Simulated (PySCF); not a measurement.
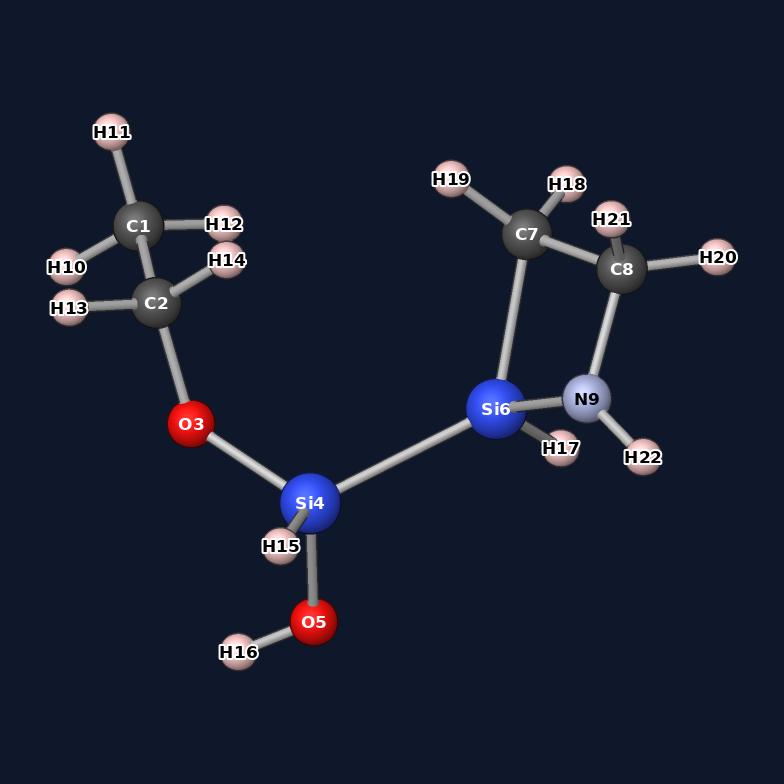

The questions are on ESP-fitted charges. The computed structure is the end point of a GFN2-xTB optimisation. No frequency run is at hand to confirm it as a minimum. Properties computed with PBE0/pcSseg-1, gas phase (PySCF 2.14.0).

**Which atom carries the highest charge (most positive or least negative)?**

Si6 (0.76 e).

**And the lowest?**

N9 (−0.87 e).

List the ESP-fitted charges.

```tsv
atom	value (e)
C1	−0.41
C2	0.27
O3	−0.47
Si4	0.60
O5	−0.75
Si6	0.76
C7	−0.60
C8	0.30
N9	−0.87
H10	0.13
H11	0.11
H12	0.09
H13	0.03
H14	−0.02
H15	−0.14
H16	0.47
H17	−0.19
H18	0.13
H19	0.16
H20	0.01
H21	0.00
H22	0.35
```

The geometry is semi-empirical. Around Si such bond lengths and angles can be off by a tenth of an ångström or more and by several degrees, and values that hang on the shape move with them.

Time and hardware: the PBE0/pcSseg-1 NMR shielding run behind this (22 atoms in its input) took 98 s of wall time on one thread of Intel Xeon at 2.7 GHz, with a peak memory of 1.1 GiB. The host was shared with other jobs, which can slow a run.
